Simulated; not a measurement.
# RbSmTe2 (R-3m): Hubbard U and Hund's J by constrained RPA

Wanted: the parameters of a Hubbard-Kanamori model for RbSmTe2 (R-3m).

Calculated with an electronic-structure code; non-magnetic LDA, then constrained RPA, plane waves, PAW.

## 1. Starting point

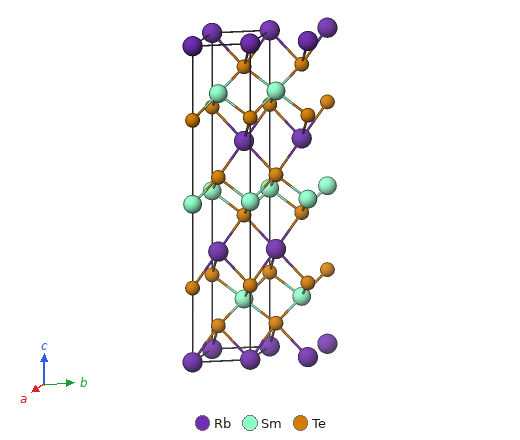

The cell as given, slightly off an axis (rubidium purple, samarium green, tellurium orange). 1×2×1 cells are drawn. This picture shows the conventional cell, with its axes. Bonds to atoms that aren't drawn are left out. Some periodic images of atoms are drawn too.

The cell and positions are those that the Materials Project relaxed with its own functionals (PBE, PBE+U or r2SCAN), kept fixed. At the settings of the band run the largest force is still 0.41 eV/Å. Spin-orbit coupling is left out unless a step names it. The default PAW set here is soft_2. Its files were made with PBE.

## 2. LDA bands and orbital weights

This step: DFT, LDA, plane waves, PAW.

Contents of input.yaml:

```yaml
crystal:
  lattice:
    - [-3.82854034, -3.82854034, -7.07858701]
    - [-3.82854034, -7.07858701, -3.82854034]
    - [-7.07858701, -3.82854034, -3.82854034]
  atoms:
    - { symbol: Rb, position: [0.0, 0.0, 0.0] }
    - { symbol: Sm, position: [0.5, 0.5, 0.5] }
    - { symbol: Te, position: [0.76530012, 0.76530012, 0.76530012] }
    - { symbol: Te, position: [0.23469988, 0.23469988, 0.23469988] }
kpoints:
  mp_grid: { grid: [8, 8, 8] }
  band_path:
    path:
      - [[0.0, 0.0, 0.0], [0.5, 0.5, 0.5], [0.81711828, 0.18288172, 0.5]]
      - [[0.5, -0.18288172, 0.18288172], [0.5, 0.0, 0.0], [0.0, 0.0, 0.0], [0.34144086, -0.34144086, 0.0]]
      - [[0.65855914, 0.0, 0.34144086], [0.5, 0.0, 0.5], [0.0, 0.0, 0.0]]
    npoints: 10
hamiltonian:
  xc: lda
scf:
  occupations: { method: gaussian, width: 0.08 }
  n_extra_bands: 21
  max_iter: 150
output:
  eigenvalues: true
  forces: true
  stress: true
  fatbands: true
  write_density: true
  write_potential: true
  elf: true
  volumetric_format: npy
```

On the command line:

```bash
> dft run input.yaml --threads 4 --pin off --max-ram 9216MiB --backend cpu --events-out ev --progress --plain --runs-dir out
```

Numbers of over 12 decimals in the logs are rounded to 6 here.

The log of the run:

```text
basis.fft_grid_basis auto: the FFT boxes are laid along the combinations [[1, -1, 0], [0, 1, 0], [0, -1, 1]] of the cell's own vectors, 4.596, 8.912 and 4.596 Å long. The dense box has 32×60×32 points. Along the cell's own vectors, as sized, it would have 60×60×60, 3.52 times as many. Of the 12 symmetry operations that the crystal satisfies within crystal.symmetry.tolerance (time reversal apart; of a slab, those that [...]
Sm: projections on atomic orbitals take those of the free atom [Kr 4d10] 4f6 5s2 5p6 5d0 6s2, of charge +0.00 (hamiltonian.pseudopotentials.projection_atoms); the dataset's partial waves leave at most 1.0e-3 of an orbital's norm unspanned inside its sphere
scf.n_extra_bands = 21 over 29 filled bands (N_el = 57.0): the run solves 50 bands
Engine: dft, aarch64-unknown-linux-gnu
Pseudopotentials: kind: paw
Pseudopotential: Rb, paw, valence charge 9, recommended cutoff 420 eV (normal), Rb.paw
Pseudopotential: Sm, paw, valence charge 16, recommended cutoff 420 eV (normal), Sm.paw
Pseudopotential: Te, paw, valence charge 16, recommended cutoff 420 eV (normal), Te.paw
Functional definition: SPW92
  exchange = slater_x
  correlation = pw_c
Crystal: 4 atoms, lattice volume = 155.650 Å³
Basis set: ecut = 420 eV, 3077 PW (Γ), FFT grids on a1−a2, a2, −a2+a3
Bands: 50, of which v1, the nominal top of the filled ones, is band 29 counted from 1 (28 counted from 0)
Symmetry: 12 space group operations
Space group: R-3m (ITA 166), of the structure as read, at distance tolerance 5.4e-5 Å
k-points: 65 of 512
Non-local potential: Rb, projectors of the file, l = 0: 3, l = 1: 2, l = 2: 2
Non-local potential: Sm, projectors of the file, l = 0: 3, l = 1: 2, l = 2: 2, l = 3: 3
Non-local potential: Te, projectors of the file, l = 0: 2, l = 1: 2, l = 2: 2, l = 3: 2
PAW form: soft (Blöchl's): semilocal exchange-correlation on the pseudo side does not see the compensation charge
PAW frozen core: Rb, regenerated for the run's functional, and the local potential with it (the file was generated under x = pbe(κ = 0.804, μ = 0.219515), c = pbe(β = 0.066725))
PAW frozen core: Sm, regenerated for the run's functional, and the local potential with it (the file was generated under x = pbe(κ = 0.804, μ = 0.219515), c = pbe(β = 0.066725))
PAW frozen core: Te, regenerated for the run's functional, and the local potential with it (the file was generated under x = pbe(κ = 0.804, μ = 0.219515), c = pbe(β = 0.066725))
PAW one-centre angular grid: Rb, 110 points (default); XC on 64 Gauss nodes
PAW one-centre angular grid: Sm, 590 points (default); XC on 64 Gauss nodes
PAW one-centre angular grid: Te, 590 points (default); XC on 64 Gauss nodes
Initial density: superposition of atomic densities (neutral atoms: chi_scale 0, normalization atom), corrected by the library's trained network
Initial wavefunctions: pseudopotential atomic-orbital guess
Functional: x = slater, c = lda
SCF iter   1: F=—  HF=-24874.181009 eV  |F-HF|=—  |Δ(HF+E_count)|=         —  Δρ=1.21e-2  dr2=2.76e-1  ethr=1.77e-3  ⟨swp⟩=6.0  Hψ=14656  notcnv=0  defer=498
preconditioner: auto → LDOS  [metal: Δε(μ)=0.000 eV  Ē_g=9.421 eV  σ=0.080 eV  W_gap=0.00  n_scr=30 (ndim 8)  ℏωp=15.5 eV  f_vac=0.075  D(μ)=67.46/eV (n_scr^D=1834)  β→1.0]
SCF iter   2: F=—  HF=-24874.171694 eV  |F-HF|=—  |Δ(HF+E_count)|=   9.31e-3  Δρ=5.73e-3  dr2=2.42e-2  ethr=4.84e-4  ⟨swp⟩=1.9  Hψ=4026  notcnv=0  defer=608
SCF iter   3: F=—  HF=-24874.204177 eV  |F-HF|=—  |Δ(HF+E_count)|=   3.25e-2  Δρ=2.79e-2  dr2=3.80e-1  ethr=4.25e-5  ⟨swp⟩=2.1  Hψ=3210  notcnv=0  defer=608
SCF iter   4: F=—  HF=-24874.238973 eV  |F-HF|=—  |Δ(HF+E_count)|=   3.48e-2  Δρ=4.33e-2  dr2=9.33e-1  ethr=4.25e-5  ⟨swp⟩=2.0  Hψ=3948  notcnv=0  defer=608  recentre
SCF iter   5: F=—  HF=-24874.164005 eV  |F-HF|=—  |Δ(HF+E_count)|=   7.50e-2  Δρ=2.72e-3  dr2=6.31e-3  ethr=4.25e-5  ⟨swp⟩=1.1  Hψ=2605  notcnv=0  defer=608
SCF iter   6: F=—  HF=-24874.163779 eV  |F-HF|=—  |Δ(HF+E_count)|=   2.26e-4  Δρ=1.48e-3  dr2=2.42e-3  ethr=1.11e-5  ⟨swp⟩=1.0  Hψ=2596  notcnv=0  defer=608
SCF iter   7: F=—  HF=-24874.163491 eV  |F-HF|=—  |Δ(HF+E_count)|=   2.88e-4  Δρ=8.44e-4  dr2=1.29e-3  ethr=4.24e-6  ⟨swp⟩=1.0  Hψ=2596  notcnv=0  defer=608
SCF iter   8: F=—  HF=-24874.163447 eV  |F-HF|=—  |Δ(HF+E_count)|=   4.39e-5  Δρ=5.78e-4  dr2=6.38e-4  ethr=2.26e-6  ⟨swp⟩=1.0  Hψ=2596  notcnv=0  defer=608
SCF iter   9: F=—  HF=-24874.163423 eV  |F-HF|=—  |Δ(HF+E_count)|=   2.48e-5  Δρ=6.25e-4  dr2=2.26e-4  ethr=1.12e-6  ⟨swp⟩=1.0  Hψ=2596  notcnv=0  defer=608
SCF iter  10: F=—  HF=-24874.163407 eV  |F-HF|=—  |Δ(HF+E_count)|=   1.52e-5  Δρ=1.30e-4  dr2=1.18e-5  ethr=3.97e-7  ⟨swp⟩=1.0  Hψ=2596  notcnv=0  defer=608
SCF iter  11: F=—  HF=-24874.163406 eV  |F-HF|=—  |Δ(HF+E_count)|=   1.46e-6  Δρ=5.03e-5  dr2=2.20e-6  ethr=2.08e-8  ⟨swp⟩=1.0  Hψ=2736  notcnv=0  defer=594
SCF iter  12: F=—  HF=-24874.163406 eV  |F-HF|=—  |Δ(HF+E_count)|=   5.26e-8  Δρ=5.64e-5  dr2=1.57e-6  ethr=3.85e-9  ⟨swp⟩=1.2  Hψ=2628  notcnv=0  defer=594
SCF iter  13: F=—  HF=-24874.163406 eV  |F-HF|=—  |Δ(HF+E_count)|=   7.43e-8  Δρ=2.75e-5  dr2=3.67e-7  ethr=2.76e-9  ⟨swp⟩=1.0  Hψ=2596  notcnv=0  defer=594
SCF iter  14: F=-24874.163406 eV  HF=-24874.163406 eV  |F-HF|=2.06e-8  |Δ(HF+E_count)|=   3.00e-8  Δρ=4.37e-6  dr2=1.17e-8  ethr=1.75e-10  ⟨swp⟩=16.3  Hψ=26126  notcnv=0
SCF 1 converged in 14 iterations: F = -24874.163406 eV  dr2 = 1.17e-8
  greatest PAW one-centre occupation: 0.999 electrons in one spin orbital (limit 2), on the Te atom at site 3 (counted from 0), in its partial waves of l = 2
NSCF: frozen V_eff on 73 k-points
SCF converged after 14 iterations
Free energy (F): -24874.163406 eV
Harris-Foulkes:  -24874.163406 eV  (|F-HF|=2.06e-8)
Internal energy: -24873.943134 eV  (E = F + TS)
E sigma→0 (E₀):  -24874.053270 eV
Entropy (-TS):   -0.220272 eV (-55.068 meV/atom)
Fermi energy:    6.687898 eV
--- Per-component energies (eV) ---
  E_band       = -708.636204
  E_kinetic    = 897.140281
  E_local      = -5841.670979  (includes V_loc(G=0)·N_el)
  E_nonlocal   = -39.384485
  E_hartree    = 2914.475446
  E_xc         = -554.343430
  E_vxc        = -541.770999  (∫ρ·V_xc dr)
  E_paw        = -17564.820311  (= ΣΔE_a)
  E_vpaw       = -1011.901325  (= ΣTr[D̂ρ^β])
  E_aug_tail   = -0.000385  (compensation charges beyond the density's cutoff)
  E_ewald      = -4687.957957
  E_core_change = 2.618687  (= ΣΔE_core)
  E_smearing   = -0.220272  (= −TS)
  E_closure    = -0.000000  (closes the sum)
  Σ components = -24874.163406   (vs F -24874.163406, Δ=0.00e0)
--- Forces (eV/Å), atoms counted from 1 ---
  atom   1  Rb     0.00000000     0.00000000     0.00000000
  atom   2  Sm     0.00000000     0.00000000     0.00000000
  atom   3  Te    -0.23925058    -0.23925058    -0.23925058
  atom   4  Te     0.23925058     0.23925058     0.23925058
  max |Σ_I F_I| component: 5.55e-17 eV/Å
--- Stress (GPa, compression-positive) ---
       -3.019603      -0.070970      -0.070970
       -0.070970      -3.019603      -0.070970
       -0.070970      -0.070970      -3.019603
  P = ⅓ Tr σ = -3.0196 GPa (-30.196 kbar)
--- Band table (eV; the first three rows and the last of 65) ---
  k-point 0: bands = [... 25 lower, 5.9632, 6.6742, 6.6919, 6.6919, 6.7242, 7.0683, 7.1990, 7.1990, ... 17 higher]
  k-point 1: bands = [... 25 lower, 5.8891, 6.6787, 6.6913, 6.6916, 6.7237, 6.9068, 7.0183, 7.0658, ... 17 higher]
  k-point 2: bands = [... 25 lower, 5.7228, 6.6831, 6.6848, 6.6904, 6.7156, 6.7429, 6.8802, 6.9111, ... 17 higher]
  k-point 64: bands = [... 25 lower, 5.8945, 6.6668, 6.6913, 6.6913, 6.7242, 6.8349, 7.1276, 7.1276, ... 17 higher]
```

It took 14 s on 4 threads of Arm Neoverse V2, shared host; peak memory 0.78 GiB.

Numbers from this step:

| Property | Result |
| --- | --- |
| pressure | -3.020 GPa |

Electronic bands along the path, in eV, zero at the Fermi level:

```csv
point,band 26,band 27,band 28,band 29,band 30,band 31,band 32,band 33
Γ,-0.72,-0.01,0.00,0.00,0.04,0.38,0.51,0.51
T,-0.79,-0.02,0.00,0.00,0.04,0.15,0.44,0.44
H2,-1.53,-0.03,-0.03,-0.01,-0.01,0.03,0.04,0.04
jump to H0,-1.53,-0.03,-0.03,-0.01,-0.01,0.03,0.04,0.04
L,-1.21,-0.04,-0.04,-0.02,0.00,0.03,0.09,0.18
Γ,-0.72,-0.01,0.00,0.00,0.04,0.38,0.51,0.51
S0,-1.54,-0.03,-0.03,-0.01,-0.01,0.03,0.04,0.04
jump to S2,-1.54,-0.03,-0.03,-0.01,-0.01,0.03,0.04,0.04
F,-1.13,-0.04,-0.03,-0.02,0.00,0.03,0.15,0.20
Γ,-0.72,-0.01,0.00,0.00,0.04,0.38,0.51,0.51
```

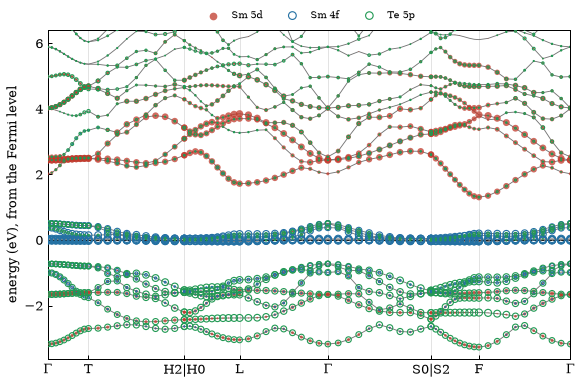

Electronic bands along the path; dots are coloured as in the legend, and their area grows with the weight.

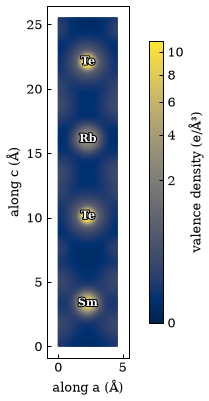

Valence density in the ac plane of the conventional cell at fractional y = 0.000, with atoms of Rb and Sm and Te within 0.2 Å of it. It is the smooth field of the valence electrons, not physical close to the nuclei. The map starts off the cell's origin, so that atoms lie inside it. The colour scale is stretched toward low values.

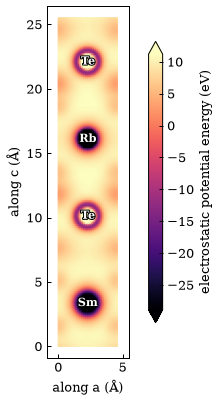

Electrostatic potential energy in the ac plane of the conventional cell at fractional y = 0.000, with atoms of Rb and Sm and Te within 0.2 Å of it. With pseudopotentials it is smooth inside the atoms' cores, unlike the true potential. The map starts off the cell's origin, so that atoms lie inside it.

[end of part 1 of 2]

[Paths, hosts, dates, memory and timing lines, banners, echoed tables and standing remarks are left out of the program output.]

[Logs are printed without paths, hosts, clocks, repeated set-up lines and the standing remarks that a program may print on its own settings, such as how far it seeks lower states.]

[Runs of the session that timed out or met a known fault of the program may be left out.]

[Hosts, paths, dates, database ids (printed as entryN), source tags and the programs' standing remarks are cut or masked in the printed files.]
